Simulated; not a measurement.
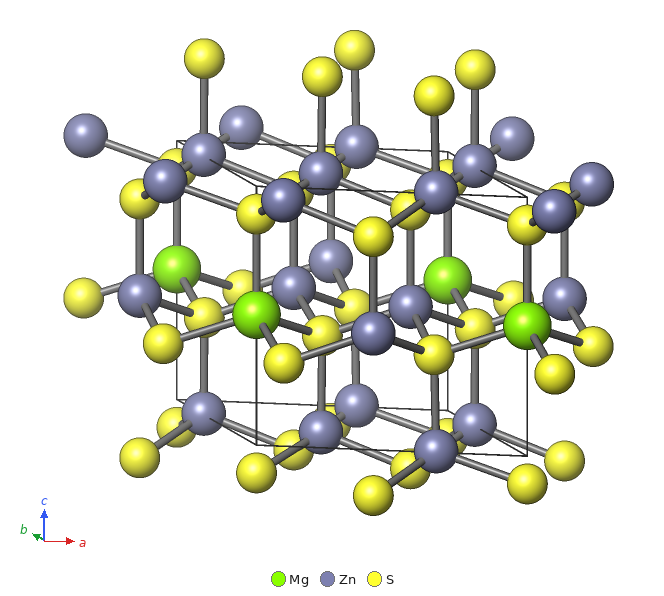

The figure gives a ball-and-stick picture of the atoms, viewed slightly off an axis. The edges of the conventional unit cell are marked. Atoms just outside the outline that bond to atoms inside are added.

MgZn$_{5}$S$_{6}$, space group P31m (No. 157), a = 6.719 Å, b = 6.719 Å, c = 6.341 Å, α = 90.00°, β = 90.00°, γ = 120.00°. It goes back to a structure type filled with these elements by a generator (whether the compound takes this form wasn't checked). Earlier steps of the study, as a rule a relaxation of our own, may have changed the cell and positions, so they can lie some per cent off the listed ones. The program was used for an electronic-structure calculation on it.

This one geometry was computed with an electronic-structure code (DFT, plane waves, PAW) at three levels of theory: LDA, r2SCAN and PBE.

Which level gives the highest pressure at this volume, and what does that say about its equilibrium volume?

Answer. Highest: PBE (0.0 GPa), which points to the largest equilibrium volume. Lowest, with the smallest volume: LDA (-5.4 GPa). Levels within 0.5 GPa of each other can't be told apart.

How does the band gap change with the level of theory?

Answer. LDA: a gap of 1.99 eV, direct; PBE: a gap of 2.25 eV, direct; r2SCAN: a gap of 2.81 eV, direct.

Collect the results in a table.

Answer.
| level | cutoff (eV) | k-mesh of the run's cell | gap (eV) | pressure (GPa) |
| --- | --- | --- | --- | --- |
| LDA | 420 | 6×6×4 | 1.99 | -5.4 |
| r2SCAN | 500 | 6×6×4 | 2.81 | -2.0 |
| PBE | 420 | 6×6×4 | 2.25 | 0.0 |

Gaps are taken on the k-mesh, the band path or extra points of each run.

Wall-clock times with 12 atoms in the input: LDA single point, 47 s; PBE single point, 47 s; r2SCAN single point, 71 s. They ran on 4 threads of Intel Xeon Platinum 8488C (Sapphire Rapids). Launch command: `dft run input.yaml --threads 4 --pin off --max-ram 8192MiB --backend cpu --events-out ev --progress --plain --runs-dir out`. This isn't a like-for-like benchmark. The hosts were shared with other jobs. The program was a development build.
